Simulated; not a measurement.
```json
{"atom": "C", "x (Å)": "-0.5327", "y (Å)": "1.1897", "z (Å)": "0.1241"}
{"atom": "C", "x (Å)": "0.8394", "y (Å)": "0.7808", "z (Å)": "-0.0795"}
{"atom": "C", "x (Å)": "2.0330", "y (Å)": "0.5490", "z (Å)": "-0.2221"}
{"atom": "F", "x (Å)": "0.1206", "y (Å)": "3.8398", "z (Å)": "0.8206"}
{"atom": "Na", "x (Å)": "1.9225", "y (Å)": "3.1663", "z (Å)": "0.5175"}
{"atom": "H", "x (Å)": "-0.5282", "y (Å)": "2.2837", "z (Å)": "0.4284"}
{"atom": "H", "x (Å)": "-1.1162", "y (Å)": "1.0691", "z (Å)": "-0.8025"}
{"atom": "H", "x (Å)": "-1.0035", "y (Å)": "0.5898", "z (Å)": "0.9191"}
{"atom": "H", "x (Å)": "3.0275", "y (Å)": "0.1750", "z (Å)": "-0.3917"}
```

Geometry: r2SCAN-D4/def2-SVP.

Level of theory: isolated molecule in a Gaussian basis; Kohn-Sham density functional theory, functional PBE0.

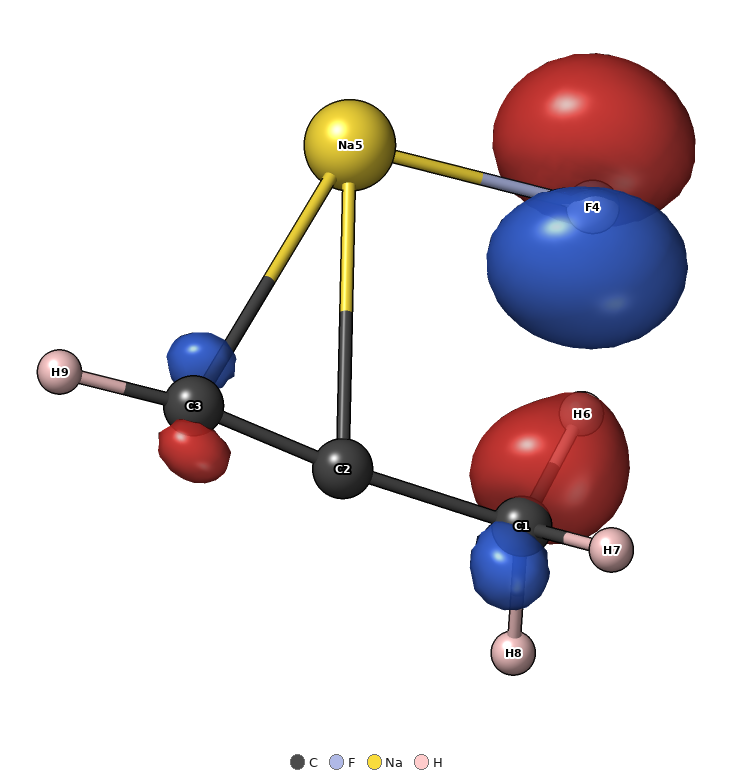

C3H4FNa. The HOMO at ±0.2 Å⁻³ᐟ² (blue and red are the two phases), seen at an oblique angle.

### What is the character of this orbital?

It lies mainly on F4 (about 70 %) and C1 (about 10 %); largely a lone pair of F4. Its energy is −7.03 eV.

Time and hardware: the run behind this (9 atoms in its input) took 14 s of wall time on one thread of Intel Xeon Platinum 8259CL (Skylake/Cascade Lake). Launch command: `dft run input.yaml --threads 1 --pin off --max-ram 2610MiB --events-out events.jsonl --progress --plain --runs-dir runs`. The host was shared with other jobs. The program was a development build.
